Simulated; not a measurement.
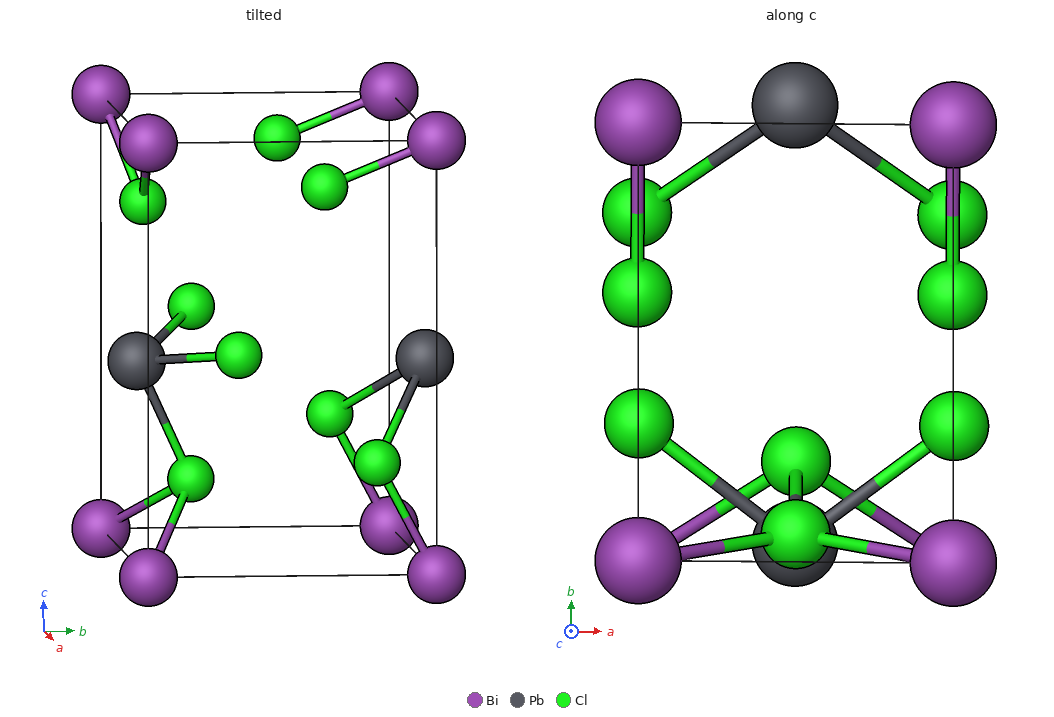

An orthographic ball-and-stick view of the structure, slightly off an axis and along the c axis. The edges of the unit cell are marked.

BiPbCl₅, a = 4.353 Å, b = 6.057 Å, c = 9.127 Å, α = 92.64°, β = 90.03°, γ = 90.47°. Its origin is a structure type filled with these elements by a generator (whether the compound takes this form wasn't checked). Earlier steps of the study may have refined or changed the cell and positions. The program was used for an electronic-structure calculation on it.

This one geometry was computed with an electronic-structure code (DFT, plane waves, PAW) at three levels of theory: PBE with spin-orbit coupling, PBE and r2SCAN.

### How does the band gap change with the level of theory?

PBE with spin-orbit coupling: a gap of 2.36 eV, indirect; PBE: a gap of 3.23 eV, indirect; r2SCAN: a gap of 3.61 eV, indirect.

### Collect the results in a table.

| level | cutoff (eV) | k-mesh of the run's cell | gap (eV) | pressure (GPa) |
| --- | --- | --- | --- | --- |
| PBE with spin-orbit coupling | 420 | 6×4×4 | 2.36 | 0.1 |
| PBE | 420 | 6×4×4 | 3.23 | 0.0 |
| r2SCAN | 500 | 6×4×4 | 3.61 | -1.0 |

Gaps are taken on the k-mesh, the band path or extra points of each run.

Wall times with 7 atoms in the input: PBE single point, 89 s; r2SCAN single point, 2.6 min; PBE single point with spin-orbit coupling, 3.4 min. They ran on 4 threads of Arm Neoverse V2. Each time covers all that its run computed. The hosts were shared, so the times are rough. The program was a development build.
